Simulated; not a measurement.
A series of calculations on CH7BN

### Relaxation

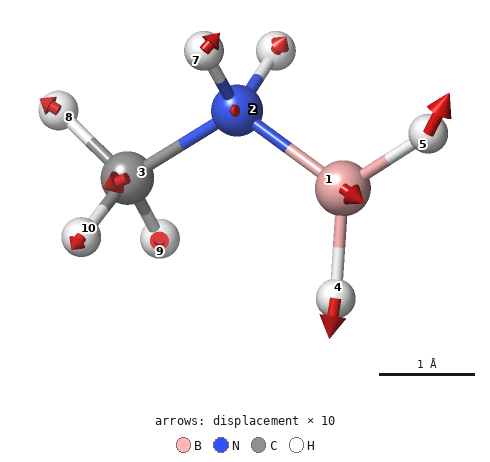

A relaxation of CH7BN (charge +1). The starting structure is drawn; red arrows show the displacements, 10 times their true length. The two geometries are superimposed by the best rigid fit.

Style: ball-and-stick. Shown at a tilt.

The run was meant to prepare an end point of a later path (torsion) calculation, from a guessed geometry; whether the relaxed structure still is that end point isn't judged here.

The calculation used an electronic-structure code, RKS B3LYP/def2-SVP.

Input file:
```yaml
crystal:
  periodic: [false, false, false]
  atoms:
    - { symbol: B, position_ang: [-1.13881, 0.13156, -0.86072] }
    - { symbol: "N", position_ang: [0.11779, 0.50706, -0.12845] }
    - { symbol: C, position_ang: [0.75546, -0.50854, 0.74787] }
    - { symbol: H, position_ang: [-1.57154, -0.93971, -0.72473] }
    - { symbol: H, position_ang: [-1.62615, 0.94291, -1.53815] }
    - { symbol: H, position_ang: [-0.08098, 1.34881, 0.4303] }
    - { symbol: H, position_ang: [0.80597, 0.81975, -0.82801] }
    - { symbol: H, position_ang: [1.648, -0.10175, 1.21968] }
    - { symbol: H, position_ang: [0.05735, -0.81931, 1.52161] }
    - { symbol: H, position_ang: [1.03292, -1.38078, 0.1606] }
total_charge: 1
basis:
  gaussian: { orbitals: def2-SVP }
hamiltonian:
  xc: b3lyp
relax:
  f_tol: 0.015
  max_steps: 40
```

Command:
```bash
dft run input.yaml --threads 1 --pin off --max-ram 2048MiB --backend cpu --events-out ev --progress --plain --runs-dir out
```

Atoms of which element are displaced furthest, and by how much?

Answer. Hydrogen: up to 0.050 Å, against 0.032 Å for carbon.

What did the optimiser do to the structure, and how much energy did it gain?

Answer. The energy falls by 1.65 kcal/mol in 4 accepted moves (5 points after the start). Largest force component: 0.79 eV/Å at the start, 0.00055 eV/Å at the end. The line search rejected the trial step at point 4 of the run, counted from 0. H5 moves most after the best rigid fit: 0.050 Å. Largest moves by element: H 0.050 Å, C 0.032 Å, B 0.030 Å, N 0.009 Å. Among the contacts that change: B1–N2 1.502 → 1.540 Å, B1–H4 1.163 → 1.193 Å, N2–C3 1.485 → 1.508 Å, C3–H10 1.088 → 1.097 Å. Bond angles that change, for instance: H4–B1–H5 123.7° → 127.6°, N2–B1–H5 117.4° → 115.1°, H6–N2–H7 104.4° → 102.2°.

### Relaxation

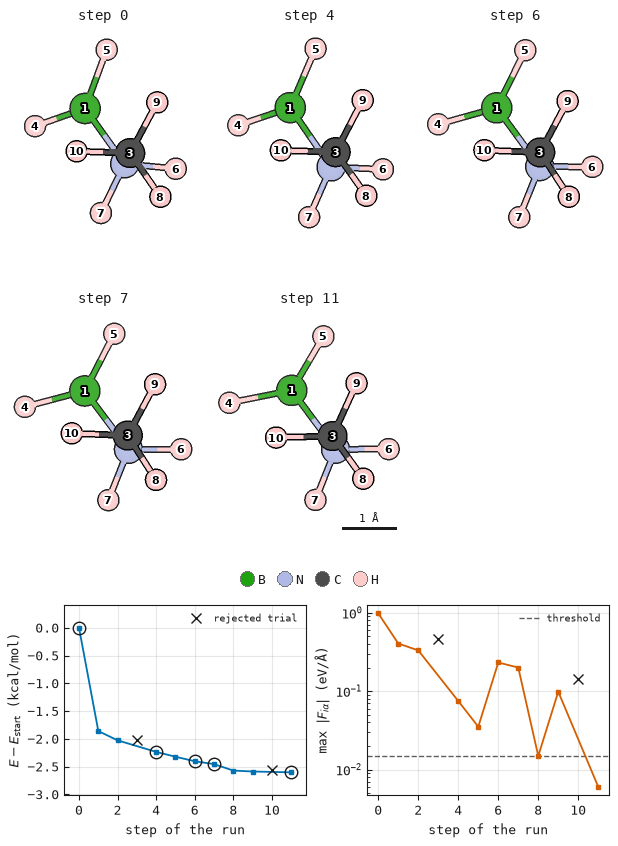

Frames of a relaxation of CH₇BN (charge +1), marked on the history of the run. Style: ball-and-stick. Shown from a free direction.

The run was meant to prepare an end point of a later path (torsion) calculation, from a guessed geometry; whether the relaxed structure still is that end point isn't judged here.

Level of theory: RKS B3LYP/def2-SVP.

Input file:
```yaml
crystal:
  periodic: [false, false, false]
  atoms:
    - { symbol: B, position_ang: [-1.13881, 0.13156, -0.86072] }
    - { symbol: "N", position_ang: [0.11779, 0.50706, -0.12845] }
    - { symbol: C, position_ang: [0.06737, 1.64555, 0.82407] }
    - { symbol: H, position_ang: [-1.57154, -0.93971, -0.72473] }
    - { symbol: H, position_ang: [-1.62615, 0.94291, -1.53815] }
    - { symbol: H, position_ang: [0.84879, 0.69361, -0.82923] }
    - { symbol: H, position_ang: [0.44974, -0.32934, 0.37254] }
    - { symbol: H, position_ang: [1.04389, 1.81153, 1.27524] }
    - { symbol: H, position_ang: [-0.23931, 2.54956, 0.30317] }
    - { symbol: H, position_ang: [-0.65408, 1.43698, 1.61063] }
total_charge: 1
basis:
  gaussian: { orbitals: def2-SVP }
hamiltonian:
  xc: b3lyp
relax:
  f_tol: 0.015
  max_steps: 40
```

Command:
```bash
dft run input.yaml --threads 1 --pin off --max-ram 2048MiB --backend cpu --events-out ev --progress --plain --runs-dir out
```

Question: Describe the path.

Answer: The atom that moves furthest after the best rigid fit is H4 (0.55 Å). By element the largest moves are H 0.55 Å, N 0.12 Å, C 0.07 Å, B 0.05 Å. Among the contacts that change: N2–C3 1.485 → 1.525 Å, B1–N2 1.502 → 1.536 Å, B1–H4 1.163 → 1.193 Å, C3–H10 1.088 → 1.098 Å. Among the angles between lasting bonds that change: B1–N2–C3 118.4° → 108.5°, B1–N2–H6 107.9° → 111.8°, H4–B1–H5 123.7° → 127.5°. Among other motions, groups turn about B1–N2 by about 30°. Over 9 accepted moves (11 points after the start) the energy falls by 2.60 kcal/mol. Largest force component: 0.98 eV/Å at the start, 0.006 eV/Å at the end. The line search rejected the trial steps at points 3, 10 of the run, counted from 0. The forces were under the threshold at step 8 (counted from 0), but the run went on from there. From step 0 to 4: H5 moves most (0.10 Å), energy −2.23 kcal/mol. From step 4 to 6: H4 moves most (0.25 Å), energy −0.17 kcal/mol. From step 6 to 7: H4 moves most (0.07 Å), energy −0.05 kcal/mol. From step 7 to 11: H4 moves most (0.20 Å), energy −0.15 kcal/mol.

```csv
step,"E − E(0), kcal/mol","largest force component, eV/Å",note
0,0.00,0.9820,
1,-1.86,0.4056,
2,-2.03,0.3316,
3,-2.02,0.4692,rejected
4,-2.23,0.0749,
5,-2.32,0.0352,
6,-2.40,0.2323,
7,-2.45,0.2002,
8,-2.57,0.0149,
9,-2.59,0.0985,
10,-2.55,0.1411,rejected
11,-2.60,0.0060,
```

### Path

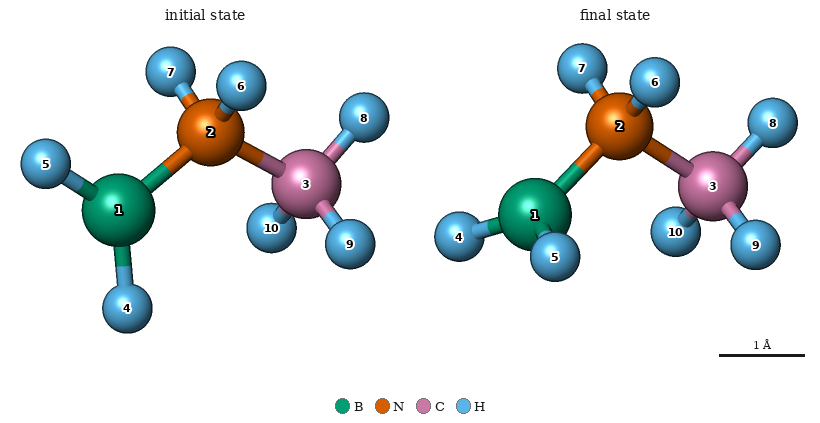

The two relaxed end points of a path for CH₇BN (charge +1). A ball-and-stick model, seen from a free direction.

These are results of RKS B3LYP/def2-SVP, not measurements.

Input
```yaml
crystal:
  periodic: [false, false, false]
  atoms:
    - { symbol: B, position_ang: [-1.163728, 0.124287, -0.87664] }
    - { symbol: "N", position_ang: [0.123798, 0.504043, -0.122295] }
    - { symbol: C, position_ang: [0.771897, -0.527259, 0.767452] }
    - { symbol: H, position_ang: [-1.583654, -0.98135, -0.721393] }
    - { symbol: H, position_ang: [-1.625869, 0.989546, -1.55739] }
    - { symbol: H, position_ang: [-0.082525, 1.364829, 0.414607] }
    - { symbol: H, position_ang: [0.798658, 0.844258, -0.829969] }
    - { symbol: H, position_ang: [1.670744, -0.09771, 1.227338] }
    - { symbol: H, position_ang: [0.053198, -0.822047, 1.541871] }
    - { symbol: H, position_ang: [1.03749, -1.398596, 0.156419] }
total_charge: 1
basis:
  gaussian: { orbitals: def2-SVP }
hamiltonian:
  xc: b3lyp
neb:
  order_check: false
  images: 5
  f_tol: 0.05
  max_iterations: 60
  initial_path: idpp
  final_atoms:
    - { symbol: B, position_ang: [-1.10993658, 0.08343944, -0.85585862] }
    - { symbol: "N", position_ang: [0.22851231, 0.54311759, -0.25918912] }
    - { symbol: C, position_ang: [0.64875161, -0.45447501, 0.81517336] }
    - { symbol: H, position_ang: [-1.04495441, -0.65131094, -1.79375489] }
    - { symbol: H, position_ang: [-2.0931538, 0.45927773, -0.29393544] }
    - { symbol: H, position_ang: [0.15536555, 1.47670162, 0.16883998] }
    - { symbol: H, position_ang: [0.96901817, 0.59232274, -0.97266445] }
    - { symbol: H, position_ang: [1.61196186, -0.13220999, 1.23115483] }
    - { symbol: H, position_ang: [-0.11577942, -0.46966294, 1.60275221] }
    - { symbol: H, position_ang: [0.75022369, -1.44719924, 0.35748213] }
```

Command:
```bash
dft run input.yaml --threads 1 --pin off --max-ram 2048MiB --backend cpu --events-out ev --progress --plain --runs-dir out
```

> Predict the minimum-energy path and its barrier.

The highest point, image 3, lies 0.19 kJ/mol above the start and 1.88 kJ/mol above the end; the end is at −1.69 kJ/mol relative to the start. The motion is a rotation about the B1–N2 bond by about 90°. No bond forms or breaks between the ends. Among the angles between lasting bonds that change up to the highest image: B1–N2–H6 107.0° → 111.3°, B1–N2–C3 118.7° → 115.4°. The band converged in 5 iterations. The largest component of the band force went from 0.66 to 0.031 eV/Å. The climbing image converged on the top of the path. Its vibrational analysis gives one imaginary mode (98i cm⁻¹), as a transition state must have. So low a barrier is close to what the force threshold can resolve.

Energies of the converged images:

```json
{"image": "0", "path (Å)": "0.00", "E (kJ/mol)": "0.00"}
{"image": "1", "path (Å)": "0.36", "E (kJ/mol)": "0.03"}
{"image": "2", "path (Å)": "0.72", "E (kJ/mol)": "0.15"}
{"image": "3", "path (Å)": "1.08", "E (kJ/mol)": "0.19"}
{"image": "4", "path (Å)": "1.46", "E (kJ/mol)": "-0.27"}
{"image": "5", "path (Å)": "1.83", "E (kJ/mol)": "-1.22"}
{"image": "6", "path (Å)": "2.21", "E (kJ/mol)": "-1.69"}
```

The geometry at the top of the path:

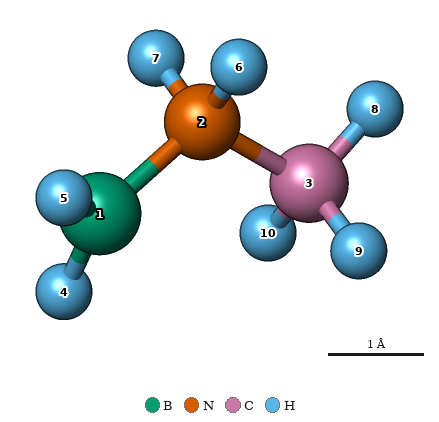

Cost: 65 s on 1 thread of Arm Neoverse V2, on a shared host, peak memory 0.15 GiB.
